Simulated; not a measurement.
The calculation's input:

```
crystal:
  periodic: [false, false, false]
  atoms:
    - { symbol: B, position_ang: [-0.170086, 0.026299, -0.326269] }
    - { symbol: H, position_ang: [-0.057186, -0.204611, 2.049506] }
    - { symbol: "N", position_ang: [1.153902, 0.073495, -0.746981] }
    - { symbol: H, position_ang: [1.922748, -0.022246, -0.116697] }
    - { symbol: H, position_ang: [1.439647, 0.232946, -1.696461] }
    - { symbol: "N", position_ang: [-1.335176, 0.144582, -1.077215] }
    - { symbol: H, position_ang: [-2.245388, 0.12497, -0.66833] }
    - { symbol: H, position_ang: [-1.353768, 0.297329, -2.069682] }
    - { symbol: O, position_ang: [0.212797, -0.29933, 2.987911] }
    - { symbol: H, position_ang: [-0.081891, -1.174535, 3.231319] }
magnetization:
  spin_polarized: true
  initial_magnetization: 1
basis:
  gaussian: { orbitals: def2-mTZVP }
hamiltonian:
  xc: { name: BHLYP }
relax:
  f_tol: 0.03
  max_steps: 50
output:
  orbitals: {}
```

Launched as:

```sh
dft run input.yaml --threads 4 --pin off --max-ram 5120MiB --backend cpu --events-out ev --progress --plain --runs-dir out
```

The fields are those of the run's last geometry, not of the input's.

These are results of an electronic-structure code, UKS BHLYP/def2-mTZVP, not measurements.

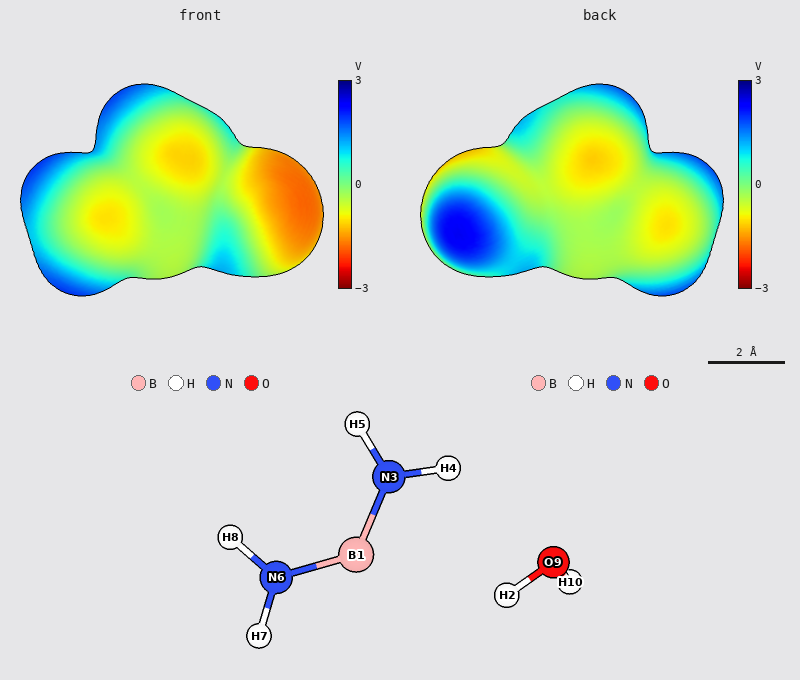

BH$_{4}$N$_{2}$···H$_{2}$O (doublet). The molecular electrostatic potential painted on the density surface at 0.002 e/bohr³, seen from the front and from behind; red is negative and blue positive. The bare structure is drawn below in the same view.

Where is the surface potential most negative and most positive?

Answer. The most negative region (about −1.8 V) lies over O9, the most positive (about +2.3 V) over H10. O9 is a likely acceptor of a hydrogen bond.

Cost: the BHLYP/def2-mTZVP relaxation behind this (10 atoms in its input) took 25 s on 4 threads of Arm Neoverse V2, with a peak memory of 0.23 GiB. The host was shared, so the time is rough. The program was a development build.
